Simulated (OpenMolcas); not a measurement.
# Au³⁺ with 6 ligands (hydroxide): CASSCF and CASPT2 levels and susceptibility, part 2 of 2

Which state of Au³⁺ lies lowest among these ligands, how large is the field, and what χT follows?

OpenMolcas 26.06; ANO-RCC-VTZP, DKH2, active space 8 electrons in 5 orbitals (5d), orbitals: per spin and parity. Surroundings: 6 ligands (hydroxide) in octahedron coordination (S6) at 2.12 Å. A charge of +0.5 e stands 2.8 Å behind each ligand. Ligand basis ANO-RCC-VDZP. The steps go on from the part before.

## 5. RASSI: spin-orbit coupling between the states

a.inp

```
&RASSI
NrOfJobIphs=2 10 15
1 2 3 4 5 6 7 8 9 10
1 2 3 4 5 6 7 8 9 10 11 12 13 14 15
IphNames
JOB001
JOB002
EJob
SpinOrbit
DIPRint=1.0
SOCoupling=1000.0
Subsets=2
Property=9
'ANGMOM' 1 'ANGMOM' 2 'ANGMOM' 3 'MLTPL  1' 1 'MLTPL  1' 2 'MLTPL  1' 3
'AMFI' 1 'AMFI' 2 'AMFI' 3
SOProperty=3
'ANGMOM' 1 'ANGMOM' 2 'ANGMOM' 3
```

On the command line:

```bash
$ OMP_NUM_THREADS=1 MOLCAS_MEM=2457 MOLCAS_PROJECT=a pymolcas a.inp > a.log
```

What it wrote:

```text
SPIN-FREE ENERGIES:
  (Shifted by EMIN (a.u.) =     -19447.1010690674)

 SF State       Relative EMIN(au)   Rel lowest level(eV)    D:o, cm**(-1)

     1             0.0000000000        0.0000000000              0.0000
    11             0.0490364391        1.3343494850          10762.2544
    12             0.0490364391        1.3343494850          10762.2544
    13             0.0907453924        2.4693079236          19916.3116
     2             0.1023999837        2.7864455087          22474.1987
     3             0.1023999837        2.7864455087          22474.1987
     4             0.1026874437        2.7942676942          22537.2889
     5             0.1350409664        3.6746518947          29638.0663
     6             0.1381702793        3.7598048384          30324.8711
     7             0.1381702793        3.7598048384          30324.8711
    14             0.1496075848        4.0710297760          32835.0695
    15             0.1496075848        4.0710297760          32835.0695
    16             0.1508298154        4.1042883630          33103.3181
    17             0.1665681095        4.5325491639          36557.4744
    18             0.1665681095        4.5325491639          36557.4744
    19             0.1667082404        4.5363623190          36588.2296
     8             0.2212416395        6.0202917051          48556.9273
     9             0.2212416395        6.0202917051          48556.9273
    10             0.2258729344        6.1463156609          49573.3790
    20             0.2650348167        7.2119647665          58168.4187
    21             0.2688498916        7.3157782432          59005.7309
    22             0.2688498916        7.3157782432          59005.7309
    23             0.2702496992        7.3538689490          59312.9531
    24             0.2702496992        7.3538689490          59312.9531
    25             0.3470270555        9.4430872444          76163.6351
     Dipole printing threshold changed to   1.00000000E+00
Eigenvalues of complex Hamiltonian:
   -----------------------------------
  (Shifted by EMIN (a.u.) =     -19447.1010690674)

 SO State       Relative EMIN(au)   Rel lowest level(eV)    D:o, cm**(-1)

     1            -0.0110189063        0.0000000000              0.0000
     2            -0.0109168902        0.0027759993             22.3899
     3            -0.0109168902        0.0027759993             22.3899
     4             0.0330837384        1.2000940994           9679.4117
     5             0.0330837384        1.2000940998           9679.4117
     6             0.0728985200        2.2835094999          18417.7462
     7             0.0839659318        2.5846691162          20846.7623
     8             0.0839659318        2.5846691158          20846.7623
     9             0.0849243159        2.6107480760          21057.1033
    10             0.0849243159        2.6107480756          21057.1033
    11             0.0860126985        2.6403644751          21295.9757
    12             0.0991558453        2.9980077200          24180.5630
    13             0.0991558453        2.9980077203          24180.5630
    14             0.1003627920        3.0308504120          24445.4572
    15             0.1139175003        3.3996928149          27420.3718
    16             0.1358666538        3.9969597103          32237.6542
    17             0.1360139324        4.0009673633          32269.9781
    18             0.1360139324        4.0009673640          32269.9781
    19             0.1384092801        4.0661480942          32795.6961
    20             0.1384092801        4.0661480946          32795.6961
    21             0.1399602127        4.1083511225          33136.0865
    22             0.1435185811        4.2051792578          33917.0581
    23             0.1493724544        4.3644712660          35201.8348
    24             0.1493724544        4.3644712663          35201.8348
    25             0.1518292506        4.4313240961          35741.0392
    26             0.1521249660        4.4393709216          35805.9412
    27             0.1521249660        4.4393709217          35805.9412
    28             0.1705295367        4.9401848031          39845.2776
    29             0.1706591897        4.9437128430          39873.7331
    30             0.1706591898        4.9437128438          39873.7332
    31             0.2074007824        5.9435025136          47937.5807
    32             0.2206781624        6.3047984277          50851.6287
    33             0.2236816920        6.3865286323          51510.8273
    34             0.2236816920        6.3865286329          51510.8273
    35             0.2336653836        6.6581987201          53701.9943
    36             0.2336653836        6.6581987195          53701.9943
    37             0.2340382422        6.6683447195          53783.8273
    38             0.2355840050        6.7104070685          54123.0830
    39             0.2355840050        6.7104070670          54123.0830
    40             0.2787842422        7.8859454087          63604.4392
    41             0.2806162777        7.9357976343          64006.5245
Weights of the five most important spin-orbit-free states for each spin-orbit state.

 SO State  Total energy (au)           Spin-free states, spin, and weights
 -------------------------------------------------------------------------------------------------------
    1        -0.011019       1 1.0  0.9194    2 1.0  0.0326    3 1.0  0.0326   16 0.0  0.0129   20 0.0  0.0009
    2        -0.010917       1 1.0  0.9202    3 1.0  0.0317    4 1.0  0.0307   14 0.0  0.0137    2 1.0  0.0015
    3        -0.010917       1 1.0  0.9202    2 1.0  0.0317    4 1.0  0.0307   15 0.0  0.0137    3 1.0  0.0015
    4         0.033084      12 0.0  0.4827   11 0.0  0.3540    3 1.0  0.0498    4 1.0  0.0409    2 1.0  0.0340
    5         0.033084      11 0.0  0.4827   12 0.0  0.3540    2 1.0  0.0498    4 1.0  0.0409    3 1.0  0.0340
    6         0.072899      13 0.0  0.7546    5 1.0  0.0814    7 1.0  0.0783    6 1.0  0.0783    9 1.0  0.0017
    7         0.083966       4 1.0  0.3645    2 1.0  0.1776    5 1.0  0.1710    3 1.0  0.1703    7 1.0  0.0234
    8         0.083966       4 1.0  0.3645    3 1.0  0.1776    5 1.0  0.1710    2 1.0  0.1703    6 1.0  0.0234
    9         0.084924       3 1.0  0.3723    2 1.0  0.3715    6 1.0  0.1166    7 1.0  0.0582   17 0.0  0.0226
   10         0.084924       2 1.0  0.3723    3 1.0  0.3715    7 1.0  0.1166    6 1.0  0.0582   18 0.0  0.0226
   11         0.086013       4 1.0  0.5578    3 1.0  0.1265    2 1.0  0.1265    7 1.0  0.0538    6 1.0  0.0538
   12         0.099156       2 1.0  0.3403    4 1.0  0.2942   15 0.0  0.1122    7 1.0  0.0867    6 1.0  0.0605
```

Time for these steps: 49 s (1 thread of AMD EPYC 9R14 (Zen 4), shared host).

States without spin-orbit coupling:

```csv
state,degeneracy,E (cm-1)
triplet,1,0
singlet,2,10762
singlet,1,19916
triplet,2,22474
triplet,1,22537
triplet,1,29638
triplet,2,30325
singlet,2,32835
singlet,1,33103
singlet,2,36557
singlet,1,36588
triplet,2,48557
triplet,1,49573
singlet,1,58168
singlet,2,59006
singlet,2,59313
singlet,1,76164
```

With spin-orbit coupling:

```json
{"E (cm-1)": "0.0", "Degeneracy": "1", "2S+1": "3", "g": ""}
{"E (cm-1)": "22.4", "Degeneracy": "2", "2S+1": "3", "g": "0.00 0.00 4.79"}
{"E (cm-1)": "9679", "Degeneracy": "2", "2S+1": "1", "g": "0.00 0.00 0.21"}
{"E (cm-1)": "18418", "Degeneracy": "1", "2S+1": "1", "g": ""}
{"E (cm-1)": "20847", "Degeneracy": "2", "2S+1": "3", "g": "0.00 0.00 3.99"}
{"E (cm-1)": "21057", "Degeneracy": "2", "2S+1": "3", "g": "0.00 0.00 4.47"}
{"E (cm-1)": "21296", "Degeneracy": "1", "2S+1": "3", "g": ""}
{"E (cm-1)": "24181", "Degeneracy": "2", "2S+1": "3", "g": "0.00 0.00 1.33"}
{"E (cm-1)": "24445", "Degeneracy": "1", "2S+1": "3", "g": ""}
{"E (cm-1)": "27420", "Degeneracy": "1", "2S+1": "3", "g": ""}
{"E (cm-1)": "32238", "Degeneracy": "1", "2S+1": "3", "g": ""}
{"E (cm-1)": "32270", "Degeneracy": "2", "2S+1": "3", "g": "0.00 0.00 1.27"}
{"E (cm-1)": "32796", "Degeneracy": "2", "2S+1": "3", "g": "0.00 0.00 0.31"}
{"E (cm-1)": "33136", "Degeneracy": "1", "2S+1": "3", "g": ""}
{"E (cm-1)": "33917", "Degeneracy": "1", "2S+1": "3", "g": ""}
{"E (cm-1)": "35202", "Degeneracy": "2", "2S+1": "3", "g": "0.00 0.00 1.37"}
{"E (cm-1)": "35741", "Degeneracy": "1", "2S+1": "1", "g": ""}
{"E (cm-1)": "35806", "Degeneracy": "2", "2S+1": "1", "g": "0.00 0.00 0.64"}
{"E (cm-1)": "39845", "Degeneracy": "1", "2S+1": "1", "g": ""}
{"E (cm-1)": "39874", "Degeneracy": "2", "2S+1": "1", "g": "0.00 0.00 1.20"}
{"E (cm-1)": "47938", "Degeneracy": "1", "2S+1": "3", "g": ""}
{"E (cm-1)": "50852", "Degeneracy": "1", "2S+1": "3", "g": ""}
{"E (cm-1)": "51511", "Degeneracy": "2", "2S+1": "3", "g": "0.00 0.00 0.52"}
{"E (cm-1)": "53702", "Degeneracy": "2", "2S+1": "3", "g": "0.00 0.00 0.92"}
```

Principal g values are given for doublets only; a zero marks a field direction without first-order Zeeman splitting.

Powder χT (cm³ K/mol): 0.18 at 2 K, 0.46 at 5 K, 0.87 at 10 K, 1.26 at 20 K, 1.43 at 50 K, 1.46 at 100 K, 1.47 at 150 K, 1.47 at 200 K, 1.48 at 250 K, 1.48 at 300 K.

The orbitals of the open shell are 73 to 91 % metal; the Mulliken charge of the metal is +1.83 e.

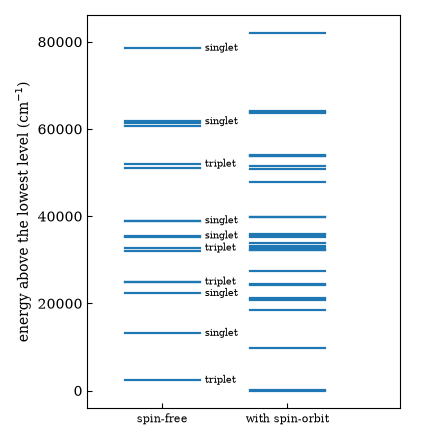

The states in the field without (left) and with (right) spin-orbit coupling.

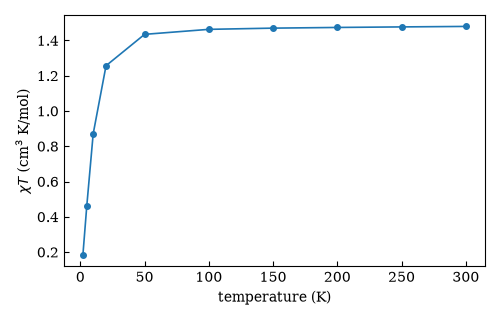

χT against temperature.

## 6. CASPT2: IPEA 0.25, imaginary shift 0.1 (closed shells correlated: 5s 5p of the metal, with ligand shells; the Frozen line counts the rest)

a.inp

```
>>> COPY JOB001 $Project.JobIph
&CASPT2
Multistate=10 1 2 3 4 5 6 7 8 9 10
NoMult
Frozen=17 19
IPEA=0.25
Imaginary=0.1
MaxIter=60
WThr=0.0 0.3 0.05
PrWF=0.5
NoMix
>>> COPY JOB002 $Project.JobIph
&CASPT2
Multistate=15 1 2 3 4 5 6 7 8 9 10 11 12 13 14 15
NoMult
Frozen=17 19
IPEA=0.25
Imaginary=0.1
MaxIter=60
WThr=0.0 0.3 0.05
PrWF=0.5
NoMix
```

On the command line:

```bash
$ OMP_NUM_THREADS=1 MOLCAS_MEM=2457 MOLCAS_PROJECT=a pymolcas a.inp > a.log
```

What it wrote:

```text
Orbital specifications:
      -----------------------

      Symmetry species                           1   2
                                                ag  au
      Frozen orbitals                           17  19
      Inactive orbitals                         13  15
      Active orbitals                            5   0
      Secondary orbitals                        64  65
      Deleted orbitals                           0   0
      Number of basis functions                 99  99
Type of calculation                        SS-CASPT2
      Fock operator                              state-specific
      IPEA shift                                 0.25
      Real shift                                 0.00
      Imaginary shift                            0.10
      The input orbitals will be transformed to quasi-canonical
Reference energy:      -19447.1010690674
      E2 (Non-variational):      -1.9283181564
      Shift correction:          -0.0020085368
      E2 (Variational):          -1.9303266931
      Total energy:          -19449.0313957605
      Residual norm:              0.0000002139
      Reference weight:           0.64600
      Contributions to the CASPT2 correlation energy
      Active & Virtual Only:         -0.1544514243
      One Inactive Excited:          -0.3690297217
      Two Inactive Excited:          -1.4048370103
Reference energy:      -19446.9986690837
      E2 (Non-variational):      -1.9151261606
      Shift correction:          -0.0023284076
      E2 (Variational):          -1.9174545682
      Total energy:          -19448.9161236519
      Residual norm:              0.0000004967
      Reference weight:           0.64456
      Contributions to the CASPT2 correlation energy
      Active & Virtual Only:         -0.1489014324
      One Inactive Excited:          -0.3755705253
      Two Inactive Excited:          -1.3906542029
::    CASPT2 Root  1     Total energy: -19449.03139576
::    CASPT2 Root  2     Total energy: -19448.91612365
::    CASPT2 Root  3     Total energy: -19448.91581583
::    CASPT2 Root  4     Total energy: -19448.91558768
::    CASPT2 Root  5     Total energy: -19448.89323779
::    CASPT2 Root  6     Total energy: -19448.89088441
::    CASPT2 Root  7     Total energy: -19448.89094523
::    CASPT2 Root  8     Total energy: -19448.78383918
::    CASPT2 Root  9     Total energy: -19448.78358104
::    CASPT2 Root 10     Total energy: -19448.77866550
Orbital specifications:
      -----------------------

      Symmetry species                           1   2
                                                ag  au
      Frozen orbitals                           17  19
      Inactive orbitals                         13  15
      Active orbitals                            5   0
      Secondary orbitals                        64  65
      Deleted orbitals                           0   0
      Number of basis functions                 99  99
Type of calculation                        SS-CASPT2
      Fock operator                              state-specific
      IPEA shift                                 0.25
      Real shift                                 0.00
      Imaginary shift                            0.10
      The input orbitals will be transformed to quasi-canonical
Reference energy:      -19447.0520326283
      E2 (Non-variational):      -1.9570048889
      Shift correction:          -0.0023107806
      E2 (Variational):          -1.9593156695
      Total energy:          -19449.0113482978
      Residual norm:              0.0000003026
      Reference weight:           0.63638
      Contributions to the CASPT2 correlation energy
      Active & Virtual Only:         -0.1508907014
      One Inactive Excited:          -0.3985122568
      Two Inactive Excited:          -1.4076019306
Reference energy:      -19447.0520326280
      E2 (Non-variational):      -1.9570659055
      Shift correction:          -0.0023122696
      E2 (Variational):          -1.9593781751
      Total energy:          -19449.0114108030
      Residual norm:              0.0000003024
      Reference weight:           0.63635
      Contributions to the CASPT2 correlation energy
      Active & Virtual Only:         -0.1508753781
      One Inactive Excited:          -0.3985733511
      Two Inactive Excited:          -1.4076171762
::    CASPT2 Root  1     Total energy: -19449.01134830
::    CASPT2 Root  2     Total energy: -19449.01141080
::    CASPT2 Root  3     Total energy: -19448.98349113
::    CASPT2 Root  4     Total energy: -19448.89571046
::    CASPT2 Root  5     Total energy: -19448.89595859
::    CASPT2 Root  6     Total energy: -19448.89589009
::    CASPT2 Root  7     Total energy: -19448.89049033
::    CASPT2 Root  8     Total energy: -19448.89111365
::    CASPT2 Root  9     Total energy: -19448.89295440
::    CASPT2 Root 10     Total energy: -19448.76370393
::    CASPT2 Root 11     Total energy: -19448.75978765
::    CASPT2 Root 12     Total energy: -19448.76028530
::    CASPT2 Root 13     Total energy: -19448.76452632
::    CASPT2 Root 14     Total energy: -19448.76422657
::    CASPT2 Root 15     Total energy: -19448.71811080
```

This run took 3.2 min in all on 1 thread of AMD EPYC 9R14 (Zen 4), shared host.

SS-CASPT2: lowest energy less the reference's lowest, -1.9303 hartree; reference weights 0.614 to 0.649.

Spin-free states:

```csv
state,degeneracy,E (cm-1)
triplet,1,0
singlet,2,4393
singlet,1,10514
triplet,2,25333
triplet,1,25417
singlet,1,29740
singlet,2,29752
triplet,1,30322
singlet,1,30384
triplet,2,30832
singlet,2,30857
triplet,2,54361
triplet,1,55468
singlet,2,58604
singlet,1,58752
singlet,2,59556
singlet,1,68758
```

With spin-orbit coupling:

```json
{"E (cm-1)": "0", "Degeneracy": "1", "2S+1": "3", "g": ""}
{"E (cm-1)": "26", "Degeneracy": "2", "2S+1": "3", "g": "0.00 0.00 4.70"}
{"E (cm-1)": "4210", "Degeneracy": "2", "2S+1": "1", "g": "0.00 0.00 0.21"}
{"E (cm-1)": "10500", "Degeneracy": "1", "2S+1": "1", "g": ""}
{"E (cm-1)": "22640", "Degeneracy": "2", "2S+1": "3", "g": "0.00 0.00 3.84"}
{"E (cm-1)": "22900", "Degeneracy": "2", "2S+1": "3", "g": "0.00 0.00 3.77"}
{"E (cm-1)": "23010", "Degeneracy": "1", "2S+1": "3", "g": ""}
{"E (cm-1)": "25300", "Degeneracy": "2", "2S+1": "3", "g": "0.00 0.00 0.78"}
{"E (cm-1)": "25520", "Degeneracy": "1", "2S+1": "3", "g": ""}
{"E (cm-1)": "30160", "Degeneracy": "1", "2S+1": "3", "g": ""}
{"E (cm-1)": "32660", "Degeneracy": "2", "2S+1": "3", "g": "0.00 0.00 1.13"}
{"E (cm-1)": "32680", "Degeneracy": "1", "2S+1": "3", "g": ""}
{"E (cm-1)": "33070", "Degeneracy": "1", "2S+1": "3", "g": ""}
{"E (cm-1)": "33110", "Degeneracy": "1", "2S+1": "3", "g": ""}
{"E (cm-1)": "33110", "Degeneracy": "2", "2S+1": "3", "g": "0.00 0.00 0.78"}
{"E (cm-1)": "34700", "Degeneracy": "1", "2S+1": "3", "g": ""}
{"E (cm-1)": "34740", "Degeneracy": "2", "2S+1": "3", "g": "0.00 0.00 2.54"}
{"E (cm-1)": "35360", "Degeneracy": "1", "2S+1": "3", "g": ""}
{"E (cm-1)": "35450", "Degeneracy": "2", "2S+1": "3", "g": "0.00 0.00 0.88"}
{"E (cm-1)": "35900", "Degeneracy": "2", "2S+1": "3", "g": "0.00 0.00 1.11"}
{"E (cm-1)": "51570", "Degeneracy": "1", "2S+1": "3", "g": ""}
{"E (cm-1)": "56210", "Degeneracy": "1", "2S+1": "3", "g": ""}
{"E (cm-1)": "56820", "Degeneracy": "2", "2S+1": "3", "g": "0.00 0.00 0.27"}
{"E (cm-1)": "57290", "Degeneracy": "1", "2S+1": "3", "g": ""}
```

Powder χT (cm³ K/mol): 0.15 at 2 K, 0.38 at 5 K, 0.74 at 10 K, 1.15 at 20 K, 1.37 at 50 K, 1.41 at 100 K, 1.42 at 150 K, 1.42 at 200 K, 1.42 at 250 K, 1.43 at 300 K.

## 7. The methods side by side

A. CASSCF
B. SS-CASPT2, IPEA 0.25, imaginary shift 0.1 (closed shells correlated: 5s 5p of the metal, with ligand shells; the Frozen line counts the rest)

```csv
method,ground state,first state of that spin (cm-1),first gap with spin-orbit (cm-1),χT at 300 K
A,triplet,triplet 22470,22.4,1.48
B,triplet,triplet 25330,26.3,1.43
```

## 8. What came out

What follows sums up all 2 parts.

```
                                            quantity                                                                                                                                          value
                                              method  SS-CASPT2, IPEA 0.25, imaginary shift 0.1 (closed shells correlated: 5s 5p of the metal, with ligand shells; the Frozen line counts the rest)
                              spin-free ground state                                                                                                            triplet, 1-fold in its orbital part
first state of the same spin within the active space                                                                                                                          triplet at 25300 cm⁻¹
                                        lowest level                                                                                                                                         1-fold
                                          next level                                                                                                                                      26.3 cm⁻¹
                                         χT at 300 K                                                                                                                                 1.43 cm³ K/mol
                           effective moment at 300 K                                                                                                                                        3.38 μB
```

Cost by method:

```csv
method,time of its own steps,time with the reference
A. CASSCF,49 s,49 s
"B. SS-CASPT2, IPEA 0.25, imaginary shift 0.1, +5s 5p",3.2 min,4 min
```

Times are of one thread on a shared host.

What this shows: The spin-free ground state (triplet) is 1-fold and keeps the highest spin of the shell. χT at 300 K is 1.43, against 1.00 cm³ K/mol for the spin alone, so orbital moment adds to it. CASPT2 does not keep the components of a term degenerate, and the means are used.
